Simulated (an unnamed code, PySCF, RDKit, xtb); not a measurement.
# Which structure has the formula SnSi2H4F+?

Task: start from the formula SnSi2H4F+ (charge +1), draw up candidate structures, narrow them down in stages, and characterise the one that lies lowest at 298.15 K.

Plan: many cheap relaxations first (GFN2-xTB), then density-functional screening, relaxation at PBE0-D3(BJ)/def2-SVP, vibrations and a final energy. The numbers are computed, not measured.

6 further runs of the same task are left out: 1 that didn't finish, 5 set aside as unsound or not needed.

## 1. Drawing up candidates

All bonding patterns within simple valence rules are listed by program: one Lewis structure each, at most two rings and one unusual centre or charged pair. O–O, O–halogen and N–halogen bonds and N–N–N chains are not drawn. That gives 51 candidates.

c022 F[SiH+][SnH2][SiH]; c035 F[SiH2][Sn+]=[SiH2]; c036 F/[SiH]=[SiH]/[SnH2+]; c045 [F][Sn][SiH2][SiH2+]; c070 F/[Si+]=[SiH]\[SnH3]; c119 F[Si@H]([SiH2+])[SnH] (triplet); c125 [F]/[SnH]=[Si+]/[SiH3]; c131 [F][Sn](=[SiH+])[SiH3]; c132 [F]/[SnH]=[Si+]\[SiH3]; c136 [F][Sn+]1[SiH2][SiH2]1; c158 [F][Sn@@H]1[SiH+][SiH2]1; c192 F[Si][SnH2][SiH2+] (triplet); c212 F/[Si+]=[SnH]/[SiH3]; c215 F[SiH+][SiH2][SnH]; c236 [F][Sn@H]([SiH])[SiH2+] (triplet); c253 [F][Sn@H]([SiH])[SiH2+]; c314 F[SiH+][SnH2][SiH] (triplet); c326 [F][SnH+][SiH2][SiH] (triplet); c349 F/[SiH]=[Si+]\[SnH3]; c392 F[Si](=[SiH2])[SnH2+]; c403 [F][SnH2][SiH]=[SiH+]; c411 F[Si]([SiH3])=[SnH+]; c421 F[SiH+][SiH2][SnH] (triplet); c423 F[Si@@H]1[SiH2][SnH+]1; c447 F/[SiH]=[Sn+]\[SiH3]; c455 F[SiH2][SiH]=[SnH+]; c456 F[Si@H]([SiH])[SnH2+] (triplet); c460 F[Si][SnH2][SiH2+]; c471 F/[Si+]=[SiH]/[SnH3]; c478 F[SiH2][SnH]=[SiH+]; c550 [F][SnH+][SiH]=[SiH2]; c560 [F][SnH2][Si+]=[SiH2]; c582 [F][Sn](=[SiH2])[SiH2+]; c594 F[Si][SiH2][SnH2+]; c653 [F][Sn][SiH2][SiH2+] (triplet); c668 F[Si@@H]1[SiH+][SnH2]1; c682 F[Si@H]([SiH])[SnH2+]; c695 [F][SnH+][SiH2][SiH]; c697 F/[SiH]=[Si+]/[SnH3]; c711 [F]/[Sn+]=[SiH]/[SiH3]; and 11 more.

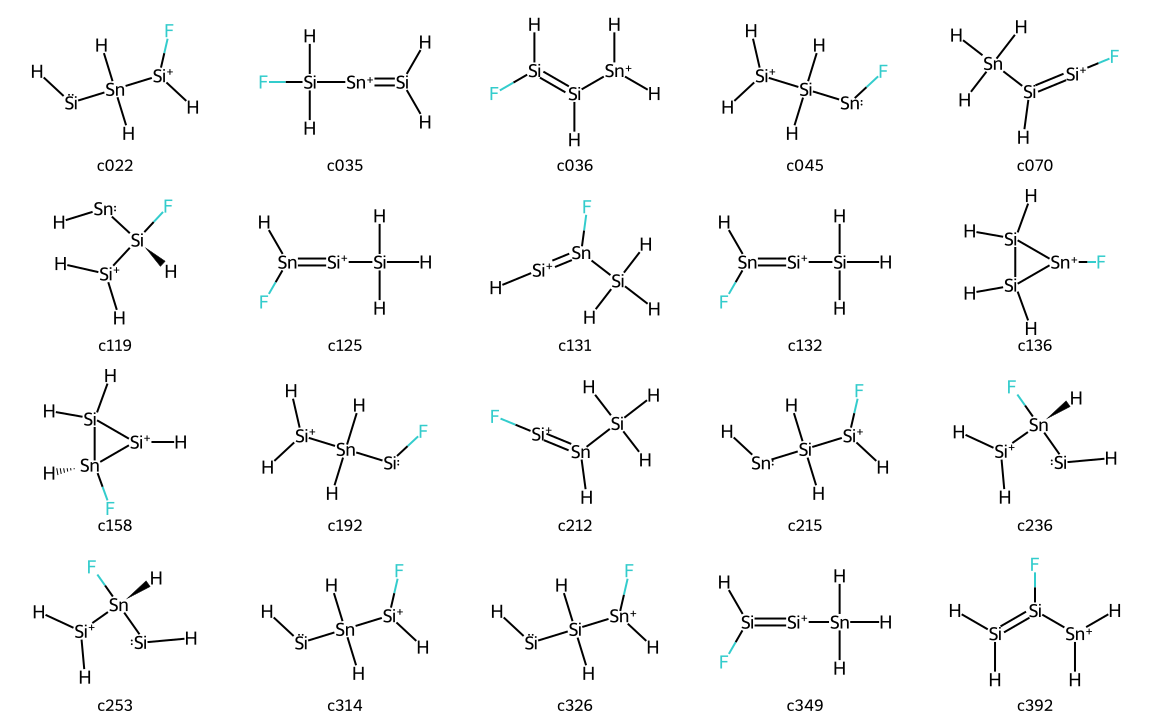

Structural formulas of the candidates (the first 20).

Candidates are built by distance geometry, with a force field where one applies, in up to four conformers (letters a to d). 10 starts with atoms placed at random are added, to find patterns that the rules miss.

## 2. Cheap relaxation of all starts

All 82 starts are relaxed the same way. One of them, c460a (enumerated, embedded by distance geometry and UFF), in full:

File start.xyz:

```xyz
8
c460a
F      2.442994     0.792695    -1.323848
Si     0.973922     0.342974    -1.967964
Si    -0.407316    -0.332667     1.840646
Sn    -0.830315     0.859492    -0.317756
H     -2.376471     0.287323    -1.033594
H     -0.916735     2.555801    -0.115826
H     -1.404949    -1.332134     2.331290
H      0.811137    -0.037967     2.605514
```

Command:

```sh
$ xtb start.xyz --gfn 2 --opt --chrg 1
```

What it wrote (excerpt; [...] marks lines left out):

```text
* xtb version 6.7.1
[...]
          :  # basis functions                  38          :
[...]
          :  # electrons                        22          :
[...]
          :  Hamiltonian                  GFN2-xTB          :
[...]
          :  net charge                          1          :
          :  unpaired electrons                  0          :
[...]
   *** convergence criteria satisfied after 19 iterations ***
[...]
   *** GEOMETRY OPTIMIZATION CONVERGED AFTER 20 ITERATIONS ***
[...]
   *** convergence criteria satisfied after 3 iterations ***
[...]
         ::                     SUMMARY                     ::
         :::::::::::::::::::::::::::::::::::::::::::::::::::::
         :: total energy             -11.936324091466 Eh    ::
         :: gradient norm              0.000944167697 Eh/a0 ::
         :: HOMO-LUMO gap              1.644332815617 eV    ::
         ::.................................................::
         :: SCC energy               -11.975159053088 Eh    ::
         :: -> isotropic ES            0.113160369572 Eh    ::
         :: -> anisotropic ES         -0.007541416932 Eh    ::
         :: -> anisotropic XC         -0.014860133776 Eh    ::
         :: -> dispersion             -0.005200265656 Eh    ::
         :: repulsion energy           0.038834961622 Eh    ::
         :: add. restraining           0.000000000000 Eh    ::
         :: total charge               1.000000000000 e     ::
         :::::::::::::::::::::::::::::::::::::::::::::::::::::
[...]
        11        2.0000           -0.5354998             -14.5717 (HOMO)
        12                         -0.4750716             -12.9274 (LUMO)
[...]
          | TOTAL ENERGY              -11.936324091466 Eh   |
          | GRADIENT NORM               0.000944167697 Eh/α |
          | HOMO-LUMO GAP               1.644332815617 eV   |
           -------------------------------------------------
[...]
```

## 3. Distinct minima at GFN2-xTB

82 of the 82 relaxations converged; 24 ended on a minimum already found. 58 distinct structures remain, the lowest 22 here:

| label | start | SMILES after | spin | energy (kcal/mol) | note |
| --- | --- | --- | --- | --- | --- |
| c769 | random | [F][SiH][SnH][SiH2] ‡ | singlet | 0.0 |  |
| c081 | random | [F][SiH3].[SiH][Sn] ‡ | singlet | 0.3 | fell apart |
| c582a | drawn | [F][Sn]([SiH2])[SiH2] ‡ | singlet | 0.4 |  |
| c909a | drawn | [F][SiH][SnH][SiH2] ‡ | singlet | 0.7 |  |
| c731a | drawn | [F][SiH][SnH][SiH2] ‡ | singlet | 1.1 |  |
| c132a | drawn | [F][Sn][SiH][SiH3] ‡ | singlet | 1.5 | bonds changed |
| c035a | drawn | [F][SiH2][Sn][SiH2] ‡ | singlet | 1.7 |  |
| c455a | drawn | [F][SiH2][SiH][SnH] ‡ | singlet | 2.1 |  |
| c786a | drawn | [F][SiH2][SiH][SnH] ‡ | singlet | 2.3 | bonds changed |
| c447a | drawn | [F][SiH][Sn][SiH3] ‡ | singlet | 2.7 |  |
| c841a | drawn | [F][SiH][Sn][SiH3] ‡ | singlet | 2.8 |  |
| c925 | random | [F][SiH2][SiH][SnH] ‡ | singlet | 3.5 |  |
| c684 | random | [F][SiH2][SiH][SnH] ‡ | singlet | 3.7 |  |
| c253a | drawn | [F][SiH].[SiH2][SnH] ‡ | singlet | 4.3 | loosely bound |
| c461 | random and drawn | [F][Sn][SiH2][SiH2] ‡ | singlet | 5.8 |  |
| c136a | drawn | [F][Sn]([SiH2])[SiH2] ‡ | singlet | 5.8 | bonds changed |
| c411a | drawn | [F][Si]([SiH3])[SnH] ‡ | singlet | 6.7 |  |
| c215a | drawn | F[SiH+][SiH2][SnH] | singlet | 8.6 |  |
| c095 | random | [F][SiH][SnH][SiH2] ‡ | singlet | 9.9 |  |
| c423a | drawn | [F][SiH][SnH].[SiH2] ‡ | singlet | 10.6 | loosely bound |
| c668a | drawn | F[SiH+][SiH2][SnH] | singlet | 10.9 | bonds changed |
| c973a | drawn | [F][Si][SnH][SiH3] ‡ | singlet | 11.0 |  |

‡ marks the bonded skeleton alone, with all bonds drawn single: no Lewis structure was assigned that passes a check against the bond lengths.

GFN2-xTB has no spin polarisation, so it can't rank spin states and is rough for open shells.

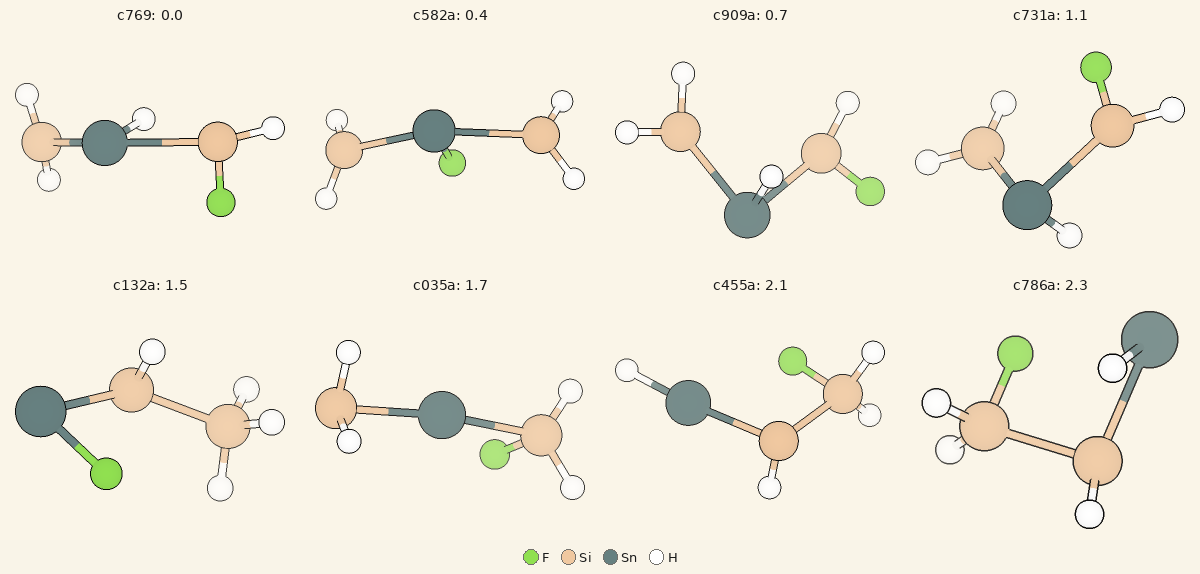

The 8 lowest minima that did not fall apart, with their GFN2-xTB energies in kcal/mol.

## 4. Single points on the low minima

A choice of the minima (the low ones first, few conformers of a pattern, up to a cap) and the lowest that fell apart get a single point at r2SCAN-D4/def2-SVP on the tight-binding geometry, and one at HF/STO-3G for comparison. The lowest singlets are also tried as triplets at the same geometry (label ending in t). Within 40 kcal/mol but not screened, among others: c925, c684, c423a, c668a, c973a, c131a, c045b, c836a, c392a, c682a and 12 more. The first, c769:

File input.yaml:

```yaml
crystal:
  periodic: [false, false, false]
  atoms:
    - {symbol: F, position_ang: [-2.306979, -0.784534, -1.446998]}
    - {symbol: Si, position_ang: [1.677094, -0.809861, 2.070673]}
    - {symbol: Si, position_ang: [-1.328605, 0.301940, -2.133047]}
    - {symbol: Sn, position_ang: [0.872123, -0.826283, -0.623549]}
    - {symbol: H, position_ang: [-2.373045, 1.319136, -2.354780]}
    - {symbol: H, position_ang: [0.018806, 0.612839, 0.441870]}
    - {symbol: H, position_ang: [0.779064, -1.180759, 3.199136]}
    - {symbol: H, position_ang: [2.421183, 0.270653, 2.772567]}
basis:
  gaussian:
    orbitals: def2-SVP
hamiltonian:
  xc: {name: r2SCAN}
  dispersion: d4
scf:
  lower_state_search: off
output:
  orbitals: {seedname: orbitals}
total_charge: 1
```

Command:

```sh
$ dft run input.yaml --threads 1 --pin off --max-ram 2610MiB --events-out events.jsonl --progress --plain --runs-dir runs
```

What it wrote (excerpt; [...] marks lines left out):

```text
Warning: RAYON_NUM_THREADS=1 ignored (pool sized by the plan → 1); use --threads N
Functional definition: r2SCAN
  name "r2SCAN"
[...]
1063 factors; their error is unknown
[...]
mean field -24351.35801796 eV, -894.8959012166 hartree, gradient 9.3e-6 eV, S^2 0.000000; 0 other end points of the search recorded, 0 dependent functions left out
reference -24351.35802944 eV, -894.8959016387 hartree; 31, 31 occupied and 65, 65 virtual orbitals, 1063 factors
Total energy: -24351.40226909 eV, -894.8975274157 hartree
Checks for a lower state left out: stability, starts, cluster_reference, orbital_swaps, neighbouring_geometries, increment
```

It took 6 s on 1 thread of Arm Neoverse N1, shared host; peak memory 0.12 GiB.

Relative energies in kcal/mol, each column from its lowest structure that stays in one piece:

| label | SMILES | spin | GFN2-xTB | HF/STO-3G | r2SCAN-D4/def2-SVP |
| --- | --- | --- | --- | --- | --- |
| c786a | [F][SiH2][SiH][SnH] ‡ | singlet | 2.3 | 21.1 | 0.0 |
| c132a | [F][Sn][SiH][SiH3] ‡ | singlet | 1.5 | 4.9 | 7.9 |
| c215a | F[SiH+][SiH2][SnH] | singlet | 8.6 | 0.0 | 8.4 |
| c081 | [F][SiH3].[SiH][Sn] ‡ | singlet | 0.3 | 5.4 | 16.2 |
| c731a | [F][SiH][SnH][SiH2] ‡ | singlet | 1.1 | 4.2 | 20.3 |
| c461 | [F][Sn][SiH2][SiH2] ‡ | singlet | 5.8 | 53.6 | 22.1 |
| c909a | [F][SiH][SnH][SiH2] ‡ | singlet | 0.7 | 7.7 | 22.2 |
| c841a | [F][SiH][Sn][SiH3] ‡ | singlet | 2.8 | 27.6 | 23.2 |
| c035a | [F][SiH2][Sn][SiH2] ‡ | singlet | 1.7 | 44.0 | 23.8 |
| c447a | [F][SiH][Sn][SiH3] ‡ | singlet | 2.7 | 30.5 | 24.8 |
| c455a | [F][SiH2][SiH][SnH] ‡ | singlet | 2.1 | 64.6 | 39.0 |
| c132at | [F][Sn][SiH][SiH3] ‡ | triplet | – | – | 42.6 |
| c136a | [F][Sn]([SiH2])[SiH2] ‡ | singlet | 5.8 | 36.7 | 42.8 |
| c786at | [F][SiH2][SiH][SnH] ‡ | triplet | – | – | 47.3 |
| c411a | [F][Si]([SiH3])[SnH] ‡ | singlet | 6.7 | 57.3 | 47.5 |
| c215at | F[SiH+][SiH2][SnH] | triplet | – | – | 48.9 |
| c769 | [F][SiH][SnH][SiH2] ‡ | singlet | 0.0 | 59.4 | 50.9 |
| c253a | [F][SiH].[SiH2][SnH] ‡ | singlet | 4.3 | 86.1 | 54.0 |
| c582a | [F][Sn]([SiH2])[SiH2] ‡ | singlet | 0.4 | 61.5 | 57.7 |
| c095 | [F][SiH][SnH][SiH2] ‡ | singlet | 9.9 | 79.7 | 60.5 |

‡ marks the bonded skeleton alone, with all bonds drawn single: no Lewis structure was assigned that passes a check against the bond lengths.

Measured from c786a, GFN2-xTB misplaces c582a by 60 kcal/mol against r2SCAN-D4/def2-SVP, so minima dropped on its energies alone could hide the lowest isomer.

## 5. A second chance for lost patterns

Some ordinary bonding patterns rearranged or fell apart under GFN2-xTB. Their starts are relaxed at r2SCAN-D4/def2-SVP instead (label ending in r). The first, c125ar:

File input.yaml:

```yaml
crystal:
  periodic: [false, false, false]
  atoms:
    - {symbol: F, position_ang: [-0.245037, 2.837111, 0.931547]}
    - {symbol: Si, position_ang: [1.140072, 0.121720, -1.104108]}
    - {symbol: Si, position_ang: [2.884746, -0.926591, -2.042883]}
    - {symbol: Sn, position_ang: [-0.564543, 1.189396, -0.082343]}
    - {symbol: H, position_ang: [-2.184103, 0.629237, -0.266728]}
    - {symbol: H, position_ang: [2.565227, -1.122644, -3.503029]}
    - {symbol: H, position_ang: [4.110472, -0.118994, -1.991269]}
    - {symbol: H, position_ang: [3.095190, -2.234430, -1.429941]}
basis:
  gaussian:
    orbitals: def2-SVP
hamiltonian:
  xc: r2scan
  dispersion: d4
scf:
  lower_state_search: "off"
total_charge: 1
output: {orbitals: {seedname: orbitals}}
relax:
  f_tol: 0.01
```

Command:

```sh
$ dft run input.yaml --threads 1 --pin off --max-ram 2610MiB --events-out events.jsonl --progress --plain --runs-dir runs
```

What it wrote (excerpt; [...] marks lines left out):

```text
Warning: RAYON_NUM_THREADS=1 ignored (pool sized by the plan → 1); use --threads N
[...]
Functional definition: r2SCAN
  name "r2SCAN"
[...]
1063 factors; their error is unknown
[...]
mean field -24350.52530517 eV, -894.8652995862 hartree, gradient 1.6e-6 eV, S^2 0.000000; 0 other end points of the search recorded, 0 dependent functions left out
[...]
reference -24350.52531771 eV, -894.8653000470 hartree; 31, 31 occupied and 65, 65 virtual orbitals, 1063 factors
[...]
Atom 4 at    -0.699096    -0.318731     0.570796 Å, force    -0.002386     0.001587     0.000646 eV/Å
Atom 5 at     2.433632    -1.359328    -2.904699 Å, force     0.000543    -0.001671    -0.001141 eV/Å
Atom 6 at     3.503564    -0.310682    -0.853841 Å, force     0.005162    -0.002072     0.001061 eV/Å
Atom 7 at     1.316091    -1.123933    -0.783309 Å, force     0.000775    -0.000510    -0.002696 eV/Å
Dipole moment:     0.077579    -0.218607    -0.218980 e Å
Checks for a lower state left out: stability, starts, cluster_reference, orbital_swaps, neighbouring_geometries, increment
```

Run time: 4.3 min. Hardware: 1 thread of Arm Neoverse N1, shared host; peak memory 0.13 GiB.

Energies at r2SCAN-D4/def2-SVP after that relaxation, from the lowest structure of the screen (which was not relaxed at this level):

| label | SMILES | spin | energy (kcal/mol) |
| --- | --- | --- | --- |
| c125ar | [F]1[Si][SiH3][SnH]1 ‡ | singlet | 13.4 |
| c132ar | [F][SnH][Si]1[H][SiH2]1 ‡ | singlet | 27.9 |
| c136ar | [F][Sn+]1[SiH2][SiH2]1 | singlet | 22.4 |
| c158ar | [F][SnH+][SiH]=[SiH2] | singlet | 23.2 |
| c403ar | [F]1[SiH][SiH][SnH2]1 ‡ | singlet | 12.1 |

‡ marks the bonded skeleton alone, with all bonds drawn single: no Lewis structure was assigned that passes a check against the bond lengths.

(Part 1 of 3 ends here.)
